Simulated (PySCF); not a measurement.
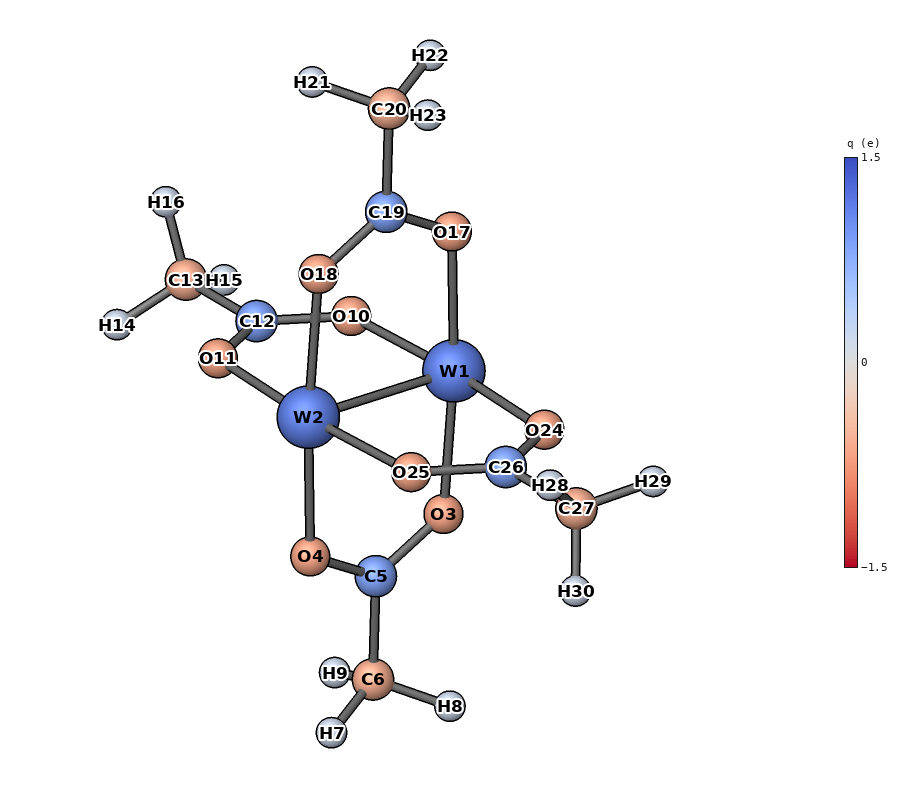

Atoms are coloured by their ESP-fitted charges. The species is neutral and a spin singlet. The geometry was computed by an optimisation with GFN2-xTB. No frequency run is at hand to confirm it as a minimum. Method: PBE0/def2-SVP, gas phase, core potentials on W (PySCF 2.14.0).

Which atom carries the highest charge (most positive or least negative)?

W1, W2 (1.10 e).

And the lowest?

O3, O4, O10, O11, O17, O18, O24, O25 (−0.65 e).

Give the ESP-fitted charges atom by atom.

| atom | value (e) |
| --- | --- |
| W1 | 1.10 |
| W2 | 1.10 |
| O3 | −0.65 |
| O4 | −0.65 |
| C5 | 0.84 |
| C6 | −0.57 |
| H7 | 0.16 |
| H8 | 0.16 |
| H9 | 0.16 |
| O10 | −0.65 |
| O11 | −0.65 |
| C12 | 0.85 |
| C13 | −0.57 |
| H14 | 0.16 |
| H15 | 0.16 |
| H16 | 0.16 |
| O17 | −0.65 |
| O18 | −0.65 |
| C19 | 0.84 |
| C20 | −0.56 |
| H21 | 0.16 |
| H22 | 0.15 |
| H23 | 0.16 |
| O24 | −0.65 |
| O25 | −0.65 |
| C26 | 0.84 |
| C27 | −0.57 |
| H28 | 0.16 |
| H29 | 0.16 |
| H30 | 0.16 |

The geometry is semi-empirical. Around W such bond lengths and angles can be off by a tenth of an ångström or more and by several degrees, and values that hang on the shape move with them.

The TDDFT PBE0/def2-SVP run behind this (30 atoms in its input) took 3.7 min of wall time on one thread of Arm Neoverse N1, with a peak memory of 0.67 GiB. The host was shared, so the time is rough.
